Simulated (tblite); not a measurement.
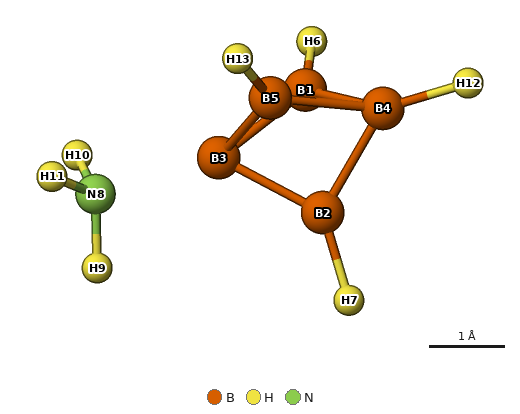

Figure 1. The structure as given in the input (ball-and-stick view, seen at a tilt; atoms are numbered from 1 in the order of the input).

# Geometry relaxation of B5NH7 (charge −1) (part 1 of 3)

System: B5NH7, charge −1.
Method: GFN1-xTB, R-SCC (tblite 0.8.0).

The geometry comes from this level: GFN2-xTB.

## The input (job.py)
```python
import json
import numpy as np
from tblite.interface import Calculator
from tblite.interface import symbols_to_numbers
from scipy.optimize import minimize

symbols = list(map(str, np.loadtxt("geom.xyz", skiprows=2, usecols=0, dtype=str, ndmin=1)))
numbers = np.array(symbols_to_numbers(symbols))
positions = np.loadtxt("geom.xyz", skiprows=2, usecols=(1, 2, 3), ndmin=2) / 0.52917721

calc = Calculator("GFN1-xTB", numbers, positions, charge=-1, uhf=0)
calc.set("verbosity", 0)
calc.set("accuracy", 0.01)
last, frames, energies, grads = [None], [], [], []

def fun(x):
    calc.update(x.reshape(-1, 3))
    last[0] = calc.singlepoint(last[0])
    return float(last[0].get('energy')), last[0].get('gradient').ravel()

def show(x):
    e, g = fun(x)
    frames.append(x.reshape(-1, 3).tolist())
    energies.append(e)
    grads.append(g.reshape(-1, 3).tolist())
    print(f"{len(energies) - 1:4d} {e:16.9f} {np.abs(g).max():12.3e} {np.linalg.norm(g):12.3e}")

print("step      energy/Eh       max grad     grad norm")
show(positions.ravel())
opt = minimize(fun, positions.ravel(), jac=True, method="BFGS", callback=show, options={"gtol": 3e-05, "maxiter": 500})
print("converged:", opt.success, "-", opt.message)
fun(opt.x)
wfn = last[0]
final = opt.x.reshape(-1, 3)
print("final geometry (angstrom)")
for s, p in zip(symbols, final * 0.529177210903):
    print(f"{s:<2} {p[0]:12.6f} {p[1]:12.6f} {p[2]:12.6f}")
print(f"total energy: {wfn.get('energy') * 627.5095:.8f} kcal/mol")
eps = np.atleast_2d(wfn.get("orbital-energies")) * 27.211386
occ = np.atleast_2d(wfn.get("orbital-occupations"))
filled = occ.sum(axis=0) if eps.shape[0] == 1 else occ[0]
homo = np.nonzero(filled > 0.5)[0].max()
print("  MO   occupation   energy/eV")
for i in range(max(0, homo - 4), min(eps.shape[1], homo + 5)):
    print(f"{i + 1:4d} {filled[i]:10.4f} {eps[0, i]:12.4f}")
mu = wfn.get("dipole") * 2.541746
print(f"|mu|: {np.linalg.norm(mu):.4f} D, components " + " ".join(f"{c:.4f}" for c in mu))
q = wfn.get("charges")
print("Charges:", " ".join(f"{s}{i + 1}={c:+.4f}" for i, (s, c) in enumerate(zip(symbols, q))))
out = {k: np.asarray(wfn.get(k)).tolist() for k in ("energy", "gradient", "charges", "dipole", "orbital-energies", "orbital-occupations")}
out.update(symbols=symbols, positions=(positions * 0.529177210903).tolist(), final=final.tolist(), frames=frames, step_energies=energies, grads=grads, success=bool(opt.success))
json.dump(out, open("results.json", "w"))
```

## File geom.xyz
```
13
start geometry
B     -0.338600     0.256530     1.291210
B      0.216570    -1.304540     0.319910
B      0.236310     0.216280    -0.214880
B     -1.206310    -1.126840     1.122260
B     -1.295620    -0.285570    -0.282760
H     -0.190320     1.037210     2.235110
H      0.980840    -2.263440     0.186260
N      1.309380     1.226780    -1.221780
H      2.143010     0.685630    -1.399280
H      1.505790     2.061890    -0.689900
H      0.798740     1.426960    -2.068970
H     -1.952130    -1.824560     1.816950
H     -2.207670    -0.106320    -1.094140
```

Hardware: 1 thread of Intel Xeon @ 2.50GHz (Skylake/Cascade Lake), 189 GiB of memory available, shared host.

Run as:
```bash
python job.py
```

## Log
```
step      energy/Eh       max grad     grad norm
   0    -14.120493864    3.836e-02    9.881e-02
   1    -14.126786920    1.297e-02    3.164e-02
   2    -14.127686258    4.339e-03    1.452e-02
   3    -14.127956452    3.902e-03    1.431e-02
   4    -14.128400793    4.112e-03    1.428e-02
   5    -14.128941721    4.480e-03    1.321e-02
   6    -14.129108979    3.382e-03    1.002e-02
   7    -14.129274629    3.249e-03    7.891e-03
   8    -14.129374771    2.687e-03    8.660e-03
   9    -14.129525025    3.706e-03    9.166e-03
  10    -14.129657963    3.090e-03    7.444e-03
  11    -14.129725476    1.677e-03    5.348e-03
  12    -14.129771271    1.605e-03    5.028e-03
  13    -14.129819949    2.256e-03    5.813e-03
  14    -14.129878269    2.442e-03    5.967e-03
  15    -14.129921352    1.975e-03    4.040e-03
  16    -14.129938238    7.836e-04    1.796e-03
  17    -14.129942064    4.361e-04    1.230e-03
  18    -14.129944245    4.209e-04    1.123e-03
  19    -14.129946825    3.482e-04    1.174e-03
  20    -14.129949602    4.440e-04    1.289e-03
  21    -14.129952584    4.038e-04    1.237e-03
  22    -14.129954651    2.327e-04    8.337e-04
  23    -14.129955405    1.287e-04    3.582e-04
  24    -14.129955550    6.372e-05    1.726e-04
  25    -14.129955588    5.813e-05    1.416e-04
  26    -14.129955626    4.471e-05    1.310e-04
  27    -14.129955660    4.584e-05    1.239e-04
  28    -14.129955688    4.705e-05    1.243e-04
  29    -14.129955718    4.260e-05    1.469e-04
  30    -14.129955770    6.660e-05    1.955e-04
  31    -14.129955858    9.130e-05    2.588e-04
  32    -14.129956009    1.203e-04    3.248e-04
  33    -14.129956247    1.405e-04    3.698e-04
  34    -14.129956495    1.231e-04    3.240e-04
  35    -14.129956610    8.494e-05    2.173e-04
  36    -14.129956684    7.837e-05    1.411e-04
  37    -14.129956715    6.958e-05    1.344e-04
  38    -14.129956749    4.118e-05    1.195e-04
  39    -14.129956774    3.422e-05    8.541e-05
  40    -14.129956787    2.879e-05    6.132e-05
converged: True - Optimization terminated successfully.
final geometry (angstrom)
B     -0.324553     0.305835     1.328906
B      0.263379    -1.342491     0.304307
B      0.244050     0.229234    -0.228392
B     -1.189065    -1.113193     1.108688
B     -1.335361    -0.269475    -0.332469
H     -0.152116     1.092070     2.221329
H      1.039026    -2.246634     0.145727
N      1.257421     1.176746    -1.171950
H      2.084671     0.635315    -1.350790
H      1.462168     2.006315    -0.643397
H      0.760173     1.388027    -2.019042
H     -1.909603    -1.788025     1.780819
H     -2.200198    -0.073713    -1.143747
total energy: -8866.68211835 kcal/mol
  MO   occupation   energy/eV
  10     2.0000      -5.1121
  11     2.0000      -4.7918
  12     2.0000      -4.7916
  13     2.0000      -3.4588
  14     2.0000      -3.4588
  15     0.0000      -1.1669
  16     0.0000       0.7769
  17     0.0000       0.7772
  18     0.0000       1.1446
|mu|: 12.5867 D, components 7.5987 7.1097 -7.0808
Charges: B1=-0.0177 B2=-0.0178 B3=-0.2627 B4=-0.3297 B5=-0.0177 H6=-0.1654 H7=-0.1654 N8=-0.3065 H9=+0.1942 H10=+0.1942 H11=+0.1942 H12=-0.1344 H13=-0.1654
```

## Trajectory as extended XYZ (Å, eV, eV/Å), 41 frames, from step=0 to step=40
```
13
Properties=species:S:1:pos:R:3:forces:R:3 step=0 energy=-384.23821
B    -0.3386    0.2565    1.2912    0.1177   1.3397   1.9587
B     0.2166   -1.3045    0.3199    1.2850  -1.9725  -0.1008
B     0.2363    0.2163   -0.2149    1.2798   1.1776  -1.1768
B    -1.2063   -1.1268    1.1223   -0.9707  -0.9181   0.9106
B    -1.2956   -0.2856   -0.2828   -1.9166   0.1862  -1.4017
H    -0.1903    1.0372    2.2351   -0.0110  -0.2790  -0.4413
H     0.9808   -2.2634    0.1863   -0.2637   0.4472   0.0058
N     1.3094    1.2268   -1.2218   -0.2908  -0.2887   0.2877
H     2.1430    0.6856   -1.3993   -0.2055   0.1050   0.0507
H     1.5058    2.0619   -0.6899   -0.0583  -0.1931  -0.1049
H     0.7987    1.4270   -2.0690    0.1011  -0.0487   0.1903
H    -1.9521   -1.8246    1.8170    0.5072   0.4743  -0.4725
H    -2.2077   -0.1063   -1.0941    0.4258  -0.0299   0.2941
13
Properties=species:S:1:pos:R:3:forces:R:3 step=1 energy=-384.40945
B    -0.3374    0.2703    1.3114    0.0170   0.4245   0.6632
B     0.2298   -1.3248    0.3189    0.4021  -0.6668  -0.0142
B     0.2495    0.2284   -0.2270    0.3344   0.2999  -0.3005
B    -1.2163   -1.1363    1.1316   -0.0735  -0.0727   0.0713
B    -1.3153   -0.2837   -0.2972   -0.6528   0.0413  -0.4437
H    -0.1904    1.0343    2.2306    0.0445   0.0286  -0.0617
H     0.9781   -2.2588    0.1863    0.0356   0.0638  -0.0438
N     1.3064    1.2238   -1.2188   -0.2665  -0.2515   0.2514
H     2.1409    0.6867   -1.3988   -0.1642   0.0664   0.0482
H     1.5052    2.0599   -0.6910   -0.0553  -0.1580  -0.0700
H     0.7998    1.4265   -2.0670    0.0703  -0.0472   0.1589
H    -1.9469   -1.8197    1.8121    0.2500   0.2337  -0.2331
H    -2.2033   -0.1066   -1.0911    0.0583   0.0379  -0.0260
13
Properties=species:S:1:pos:R:3:forces:R:3 step=2 energy=-384.43393
B    -0.3371    0.2769    1.3217    0.0006   0.0670   0.1002
B     0.2361   -1.3352    0.3186    0.0612  -0.1015  -0.0019
B     0.2548    0.2331   -0.2317   -0.0459  -0.0506   0.0498
B    -1.2177   -1.1376    1.1329    0.1897   0.1764  -0.1756
B    -1.3255   -0.2830   -0.3041   -0.1007   0.0050  -0.0683
H    -0.1898    1.0347    2.2295    0.0703   0.1749   0.1202
H     0.9786   -2.2578    0.1857    0.1771  -0.1192  -0.0667
N     1.3024    1.2200   -1.2150   -0.2231  -0.2112   0.2110
H     2.1384    0.6877   -1.3980   -0.1335   0.0279   0.0508
H     1.5044    2.0575   -0.6920   -0.0568  -0.1270  -0.0314
H     0.8008    1.4258   -2.0646    0.0319  -0.0485   0.1265
H    -1.9431   -1.8161    1.8085    0.1464   0.1368  -0.1366
H    -2.2023   -0.1061   -1.0914   -0.1172   0.0698  -0.1781
13
Properties=species:S:1:pos:R:3:forces:R:3 step=3 energy=-384.44128
B    -0.3370    0.2794    1.3254    0.0152   0.0039  -0.0427
B     0.2384   -1.3390    0.3185    0.0038   0.0412  -0.0162
B     0.2555    0.2337   -0.2323   -0.1395  -0.1349   0.1344
B    -1.2158   -1.1359    1.1312    0.1895   0.1774  -0.1762
B    -1.3292   -0.2828   -0.3067    0.0415   0.0142  -0.0011
H    -0.1888    1.0369    2.2308    0.0732   0.1967   0.1496
H     0.9808   -2.2590    0.1847    0.1977  -0.1487  -0.0690
N     1.2987    1.2166   -1.2116   -0.1859  -0.1753   0.1750
H     2.1362    0.6883   -1.3972   -0.1141  -0.0023   0.0554
H     1.5035    2.0554   -0.6927   -0.0607  -0.1079  -0.0013
H     0.8015    1.4250   -2.0625    0.0019  -0.0523   0.1068
H    -1.9404   -1.8136    1.8060    0.1224   0.1143  -0.1142
H    -2.2035   -0.1051   -1.0937   -0.1451   0.0737  -0.2006
13
Properties=species:S:1:pos:R:3:forces:R:3 step=4 energy=-384.45337
B    -0.3365    0.2833    1.3304    0.0434  -0.0279  -0.1653
B     0.2421   -1.3440    0.3181   -0.0218   0.1630  -0.0425
B     0.2550    0.2330   -0.2316   -0.2115  -0.1968   0.1966
B    -1.2113   -1.1317    1.1270    0.1322   0.1253  -0.1239
B    -1.3341   -0.2821   -0.3106    0.1657   0.0372   0.0336
H    -0.1864    1.0424    2.2342    0.0697   0.1898   0.1461
H     0.9865   -2.2624    0.1825    0.1901  -0.1453  -0.0655
N     1.2913    1.2095   -1.2046   -0.1083  -0.1011   0.1007
H     2.1317    0.6889   -1.3954   -0.0839  -0.0570   0.0663
H     1.5014    2.0511   -0.6935   -0.0702  -0.0779   0.0535
H     0.8023    1.4232   -2.0582   -0.0531  -0.0619   0.0757
H    -1.9349   -1.8084    1.8009    0.0882   0.0823  -0.0822
H    -2.2069   -0.1028   -1.0993   -0.1406   0.0704  -0.1930
13
Properties=species:S:1:pos:R:3:forces:R:3 step=5 energy=-384.46809
B    -0.3348    0.2906    1.3376    0.0813  -0.0101  -0.2255
B     0.2491   -1.3514    0.3163    0.0014   0.2221  -0.0767
B     0.2512    0.2290   -0.2277   -0.2133  -0.1894   0.1897
B    -1.2018   -1.1229    1.1183   -0.0002   0.0029  -0.0019
B    -1.3411   -0.2800   -0.3181    0.2304   0.0716   0.0163
H    -0.1811    1.0552    2.2424    0.0529   0.1212   0.0711
H     0.9994   -2.2705    0.1774    0.1225  -0.0707  -0.0501
N     1.2764    1.1955   -1.1905    0.0533   0.0532  -0.0540
H     2.1221    0.6889   -1.3908   -0.0379  -0.1541   0.0898
H     1.4964    2.0420   -0.6937   -0.0913  -0.0326   0.1514
H     0.8026    1.4189   -2.0492   -0.1515  -0.0835   0.0284
H    -1.9234   -1.7977    1.7902    0.0185   0.0173  -0.0172
H    -2.2149   -0.0975   -1.1122   -0.0658   0.0520  -0.1211
13
Properties=species:S:1:pos:R:3:forces:R:3 step=6 energy=-384.47264
B    -0.3333    0.2932    1.3380    0.0704   0.0243  -0.1381
B     0.2517   -1.3519    0.3150    0.0324   0.1353  -0.0655
B     0.2480    0.2261   -0.2247   -0.1170  -0.0982   0.0985
B    -1.1989   -1.1202    1.1156   -0.0269  -0.0230   0.0234
B    -1.3415   -0.2786   -0.3207    0.1439   0.0641  -0.0211
H    -0.1788    1.0604    2.2456    0.0428   0.0710   0.0107
H     1.0047   -2.2737    0.1753    0.0737  -0.0107  -0.0412
N     1.2722    1.1916   -1.1866    0.0858   0.0833  -0.0840
H     2.1185    0.6873   -1.3883   -0.0246  -0.1739   0.0927
H     1.4938    2.0387   -0.6922   -0.0933  -0.0192   0.1717
H     0.8010    1.4165   -2.0460   -0.1722  -0.0858   0.0140
H    -1.9195   -1.7941    1.7865   -0.0081  -0.0075   0.0075
H    -2.2179   -0.0953   -1.1175   -0.0069   0.0404  -0.0687
13
Properties=species:S:1:pos:R:3:forces:R:3 step=7 energy=-384.47715
B    -0.3310    0.2962    1.3367    0.0313   0.0580   0.0193
B     0.2547   -1.3508    0.3127    0.0585  -0.0200  -0.0278
B     0.2438    0.2223   -0.2209    0.0519   0.0577  -0.0576
B    -1.1966   -1.1179    1.1134   -0.0171  -0.0165   0.0162
B    -1.3400   -0.2763   -0.3236   -0.0149   0.0316  -0.0600
H    -0.1761    1.0662    2.2485    0.0317   0.0105  -0.0644
H     1.0106   -2.2765    0.1726    0.0152   0.0641  -0.0314
N     1.2698    1.1893   -1.1844    0.0784   0.0751  -0.0757
H     2.1149    0.6828   -1.3845   -0.0171  -0.1671   0.0860
H     1.4898    2.0353   -0.6879   -0.0856  -0.0119   0.1655
H     0.7967    1.4130   -2.0428   -0.1662  -0.0791   0.0061
H    -1.9161   -1.7909    1.7834   -0.0320  -0.0296   0.0297
H    -2.2206   -0.0926   -1.1233    0.0659   0.0272  -0.0059
13
Properties=species:S:1:pos:R:3:forces:R:3 step=8 energy=-384.47987
B    -0.3293    0.2983    1.3358    0.0018   0.0544   0.0885
B     0.2570   -1.3499    0.3111    0.0508  -0.0873   0.0001
B     0.2420    0.2208   -0.2195    0.1348   0.1321  -0.1322
B    -1.1956   -1.1170    1.1124    0.0064   0.0033  -0.0039
B    -1.3390   -0.2747   -0.3257   -0.0867   0.0053  -0.0589
H    -0.1741    1.0694    2.2491    0.0275  -0.0128  -0.0936
H     1.0140   -2.2771    0.1708   -0.0075   0.0934  -0.0277
N     1.2698    1.1894   -1.1845    0.0497   0.0476  -0.0481
H     2.1128    0.6780   -1.3813   -0.0227  -0.1382   0.0755
H     1.4865    2.0335   -0.6832   -0.0748  -0.0182   0.1370
H     0.7920    1.4100   -2.0411   -0.1375  -0.0693   0.0127
H    -1.9149   -1.7898    1.7823   -0.0354  -0.0326   0.0327
H    -2.2211   -0.0908   -1.1265    0.0936   0.0221   0.0180
13
Properties=species:S:1:pos:R:3:forces:R:3 step=9 energy=-384.48396
B    -0.3267    0.3020    1.3353   -0.0310   0.0228   0.1185
B     0.2607   -1.3495    0.3087    0.0161  -0.1150   0.0306
B     0.2409    0.2202   -0.2189    0.1906   0.1790  -0.1794
B    -1.1938   -1.1153    1.1108    0.0340   0.0266  -0.0273
B    -1.3382   -0.2721   -0.3295   -0.1212  -0.0260  -0.0285
H    -0.1708    1.0744    2.2490    0.0237  -0.0289  -0.1117
H     1.0192   -2.2769    0.1676   -0.0238   0.1123  -0.0242
N     1.2704    1.1900   -1.1852   -0.0012  -0.0011   0.0007
H     2.1092    0.6688   -1.3753   -0.0403  -0.0758   0.0554
H     1.4804    2.0303   -0.6742   -0.0546  -0.0370   0.0753
H     0.7830    1.4044   -2.0382   -0.0755  -0.0510   0.0328
H    -1.9136   -1.7885    1.7810   -0.0265  -0.0239   0.0242
H    -2.2208   -0.0877   -1.1312    0.1097   0.0180   0.0337
13
Properties=species:S:1:pos:R:3:forces:R:3 step=10 energy=-384.48758
B    -0.3242    0.3061    1.3358   -0.0419  -0.0255   0.0644
B     0.2649   -1.3500    0.3065   -0.0310  -0.0600   0.0398
B     0.2418    0.2215   -0.2202    0.1589   0.1453  -0.1458
B    -1.1912   -1.1130    1.1084    0.0376   0.0286  -0.0293
B    -1.3384   -0.2696   -0.3337   -0.0704  -0.0389   0.0218
H    -0.1668    1.0797    2.2475    0.0214  -0.0279  -0.1044
H     1.0248   -2.2755    0.1636   -0.0241   0.1065  -0.0218
N     1.2707    1.1904   -1.1857   -0.0515  -0.0492   0.0491
H     2.1045    0.6579   -1.3679   -0.0595  -0.0042   0.0318
H     1.4729    2.0261   -0.6634   -0.0310  -0.0577   0.0043
H     0.7722    1.3976   -2.0345   -0.0039  -0.0295   0.0551
H    -1.9122   -1.7872    1.7797   -0.0050  -0.0037   0.0040
H    -2.2192   -0.0840   -1.1363    0.1004   0.0163   0.0309
```

Cost: the tblite run behind this (13 atoms in its input) took 3 s (wall time) on one thread of Intel Xeon at 2.5 GHz (Skylake/Cascade Lake). The machine was shared with other jobs.
